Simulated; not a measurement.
A series of calculations on CH4O2S2

Part 1: Relaxation

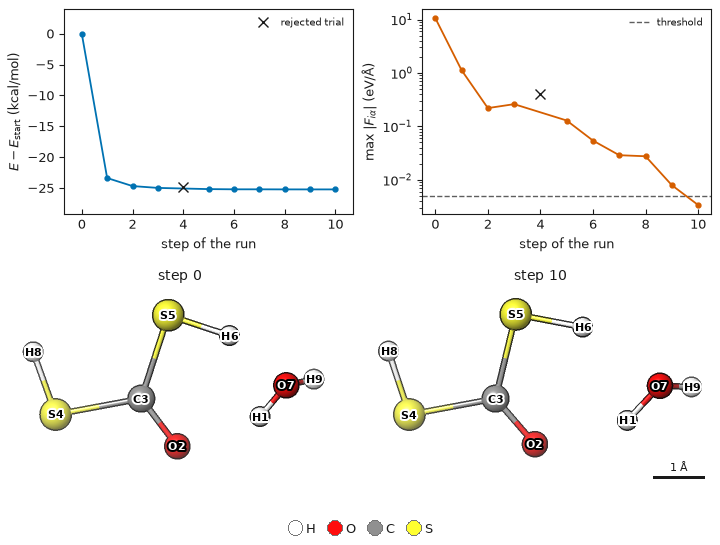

First and last geometry of a relaxation of CH$_{4}$O$_{2}$S$_{2}$ (started from a transition state, displaced along its imaginary mode), with the history of the run. A ball-and-stick model, seen face on.

All numbers below come from an electronic-structure code, RKS PBE0-D4/def2-TZVP. (force threshold 0.005 eV/Å; at most 200 steps)

Question: What do the curves and the structures tell?

Answer: It converged. H9 moves most after the best rigid fit: 0.39 Å. By element the largest moves are H 0.39 Å, O 0.27 Å, S 0.25 Å, C 0.12 Å. Some distances before and after: H1–O7 0.834 → 0.971 Å, S5–H6 1.292 → 1.363 Å, C3–S5 1.778 → 1.762 Å, O2–C3 1.194 → 1.204 Å. Among the angles between lasting bonds that change: S4–C3–S5 119.4° → 115.1°, O2–C3–S4 115.8° → 119.5°, C3–S5–H6 90.6° → 93.6°. The energy falls by 25.2 kcal/mol in 9 accepted moves (10 points after the start). The largest force component goes from 11 to 0.0034 eV/Å. The line search rejected the trial step at point 4 of the run, counted from 0.

| step | E − E(0), kcal/mol | largest force component, eV/Å | note |
| --- | --- | --- | --- |
| 0 | 0.00 | 10.6438 |  |
| 1 | -23.37 | 1.1278 |  |
| 2 | -24.67 | 0.2201 |  |
| 3 | -24.97 | 0.2609 |  |
| 4 | -24.84 | 0.3965 | rejected |
| 5 | -25.16 | 0.1289 |  |
| 6 | -25.20 | 0.0543 |  |
| 7 | -25.20 | 0.0289 |  |
| 8 | -25.21 | 0.0276 |  |
| 9 | -25.21 | 0.0079 |  |
| 10 | -25.21 | 0.0034 |  |

Part 2: Relaxation

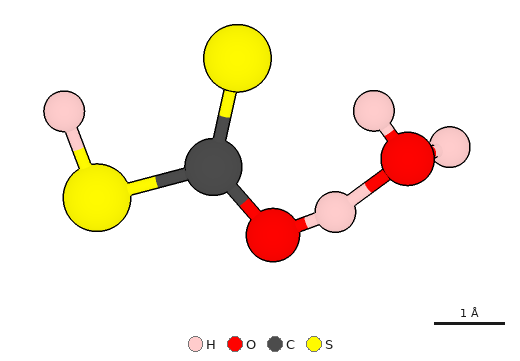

This is the input geometry for a relaxation of CH4O2S2 (started from a transition state, displaced along its imaginary mode). A ball-and-stick model, seen at a tilt.

Computed with RKS PBE0-D4/def2-TZVP.

Input
```yaml
crystal:
  periodic: [false, false, false]
  atoms:
    - {symbol: H, position_ang: [-0.226127, -1.146685, -0.316424]}
    - {symbol: O, position_ang: [-0.482855, -0.878063, 0.582126]}
    - {symbol: C, position_ang: [-0.092753, 0.346673, 0.784540]}
    - {symbol: S, position_ang: [-0.524796, 0.988203, 2.364923]}
    - {symbol: S, position_ang: [0.739816, 1.306962, -0.281658]}
    - {symbol: H, position_ang: [0.594995, -0.389934, -1.494806]}
    - {symbol: O, position_ang: [0.311699, -1.186476, -1.540822]}
    - {symbol: H, position_ang: [0.052604, 2.182684, 2.124167]}
    - {symbol: H, position_ang: [-0.372584, -1.223264, -2.221946]}
basis:
  gaussian: {orbitals: def2-TZVP}
hamiltonian: {xc: pbe0, dispersion: d4}
relax: {f_tol: 0.005, max_steps: 200}
```

Command:
```bash
dft run in.yaml --threads 4 --pin off --events-out ev --progress --plain --max-ram 9574MiB
```

### Predict the outcome.

Over 9 accepted moves (12 points after the start) the energy falls by 0.983 eV. The largest force component goes from 9.9 to 0.0018 eV/Å. The line search rejected the trial steps at points 3, 9, 11 of the run, counted from 0. The atom that moves furthest after the best rigid fit is H9 (0.26 Å). By element the largest moves are H 0.26 Å, O 0.24 Å, C 0.13 Å, S 0.10 Å. Some distances before and after: H1–O7 1.338 → 1.609 Å, S5–H6 2.091 → 2.334 Å, H6–O7 0.847 → 0.978 Å, H1–O2 0.972 → 1.006 Å. Bond angles that change, for instance: S4–C3–S5 119.3° → 124.1°, O2–C3–S4 114.2° → 109.5°.

The structure at the end:

```xyz
9

H    -0.2584   -1.1042   -0.2229
O    -0.5028   -0.7736    0.6953
C    -0.0845    0.4527    0.8617
S    -0.5258    1.0063    2.4587
S     0.7362    1.3662   -0.2402
H     0.6646   -0.4416   -1.7153
O     0.2953   -1.3469   -1.7140
H     0.0215    2.2205    2.3058
H    -0.3461   -1.3793   -2.4290
```

After the run, drawn alike:

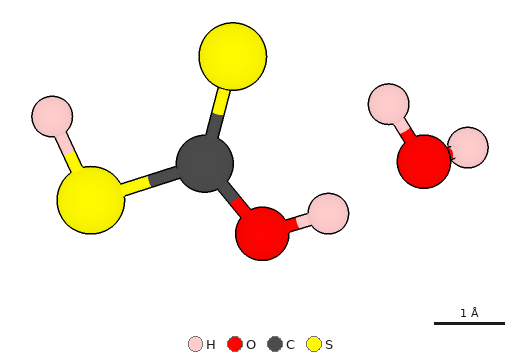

Part 3: Reaction

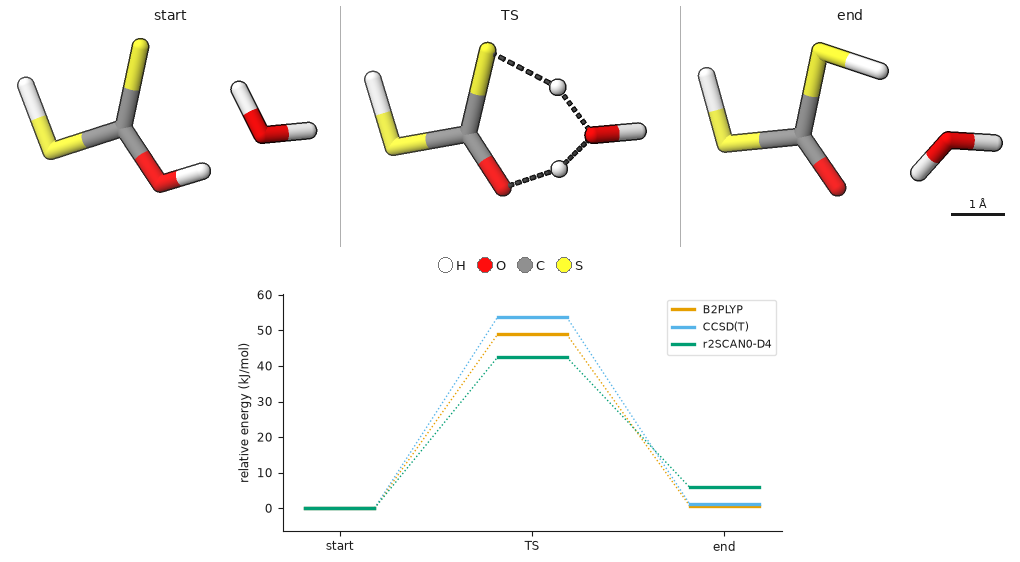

A reaction step of CH4O2S2, with its energy diagram. The picture is a stick view, seen at a tilt. Dashed sticks mark bonds that form or break.

Stationary points at PBE0-D4/def2-TZVP, single-point energies with B2PLYP, CCSD(T), r2SCAN0-D4 (def2-TZVPP where no basis is named). The energies are electronic, without zero-point or thermal terms, and both ends are the minima reached downhill from the saddle, with any fragments still in contact.

Describe the step and its energetics.

From the start over the saddle to the end, bonds form: H–O (1.61 → 1.08 → 0.97 Å), H–S (2.33 → 1.69 → 1.36 Å). Bonds break: H–O (1.01 → 1.38 → 1.94 Å), H–O (0.98 → 1.17 → 1.94 Å). The saddle has one imaginary mode, 933i cm⁻¹. With B2PLYP the barrier is 48.8 kJ/mol from the start and 48.2 kJ/mol from the end, and the end lies 0.6 kJ/mol above the start.

```tsv
level	barrier from the start (kJ/mol)	barrier from the end (kJ/mol)	the end less the start (kJ/mol)
B2PLYP	48.8	48.2	0.6
CCSD(T)	53.7	52.5	1.2
r2SCAN0-D4	42.4	36.6	5.8
```

Part 4: Path

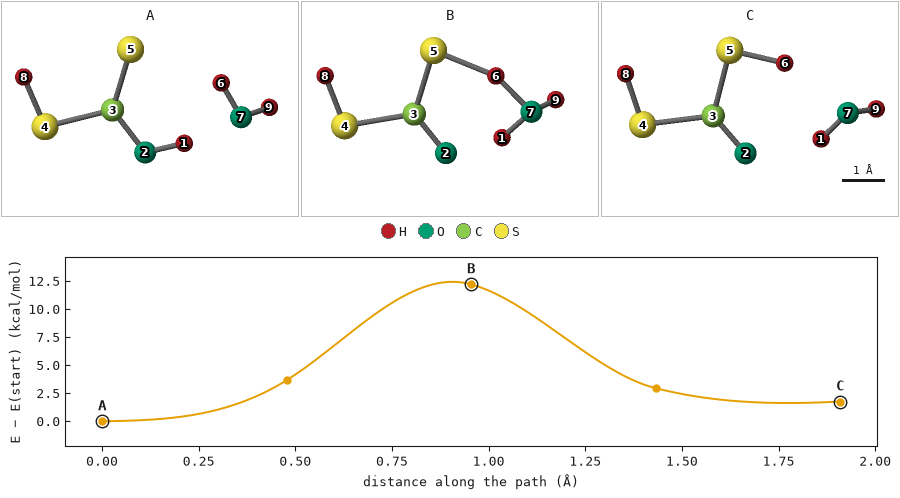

A nudged-elastic-band calculation for CH$_{4}$O$_{2}$S$_{2}$. Images are numbered from 0 (start) to 4 (end). Frames A to C are images 0, 2, 4. Style: ball-and-stick. Shown at a tilt.

All numbers below come from RKS BHLYP-D4/def2-SVP.

Input file:
```yaml
crystal:
  periodic: [false, false, false]
  atoms:
    - {symbol: H, position_ang: [-0.259154, -1.104059, -0.222753]}
    - {symbol: O, position_ang: [-0.503755, -0.773071, 0.695228]}
    - {symbol: C, position_ang: [-0.084542, 0.452978, 0.861513]}
    - {symbol: S, position_ang: [-0.526228, 1.007252, 2.458222]}
    - {symbol: S, position_ang: [0.737387, 1.365553, -0.240129]}
    - {symbol: H, position_ang: [0.665063, -0.442471, -1.714884]}
    - {symbol: O, position_ang: [0.295077, -1.347476, -1.713540]}
    - {symbol: H, position_ang: [0.022089, 2.220965, 2.305340]}
    - {symbol: H, position_ang: [-0.345937, -1.379570, -2.428895]}
basis:
  gaussian: {orbitals: def2-SVP}
hamiltonian: {xc: {name: BHLYP}, dispersion: d4}
neb:
  images: 3
  climbing: false
  max_iterations: 40
  initial_path: idpp
  f_tol: 0.1
  final_atoms:
    - {symbol: H, position_ang: [-0.157581, -1.567295, -0.909294]}
    - {symbol: O, position_ang: [-0.602497, -0.763096, 0.796570]}
    - {symbol: C, position_ang: [-0.180756, 0.352198, 0.967003]}
    - {symbol: S, position_ang: [-0.491551, 1.175737, 2.502411]}
    - {symbol: S, position_ang: [0.751881, 1.281523, -0.204462]}
    - {symbol: H, position_ang: [0.713885, 0.296477, -1.145673]}
    - {symbol: O, position_ang: [0.260308, -1.478894, -1.780746]}
    - {symbol: H, position_ang: [0.146780, 2.317502, 2.196713]}
    - {symbol: H, position_ang: [-0.440470, -1.614052, -2.422423]}
```

Command:
```bash
dft run in.yaml --threads 4 --pin off --events-out ev --progress --plain --max-ram 9574MiB
```

Describe the mechanism and the energy profile.

Answer. The energy climbs by 12.2 kcal/mol to image 2 and then falls by 10.4 kcal/mol, so the end point sits at +1.8 kcal/mol. Breaking: H1–O2 (1.01 → 1.47 at the top → 1.94 Å), H6–O7 (0.98 → 1.22 at the top → 1.94 Å). Forming: H1–O7 (1.61 → 1.03 at the top → 0.97 Å), S5–H6 (2.33 → 1.63 at the top → 1.36 Å). The band converged in 9 iterations. The largest component of the band force went from 4.1 to 0.034 eV/Å. No image climbed, so unless symmetry puts the highest image on the saddle point, the true maximum along this path can be higher. The largest force component is 0.54 eV/Å at the start and 0.74 eV/Å at the end; unless such forces sit on atoms held in place, that end is no minimum, and the barrier measured from it can be far off.

Cost: 57 s on 4 threads of Arm Neoverse V1, with other jobs on the host.
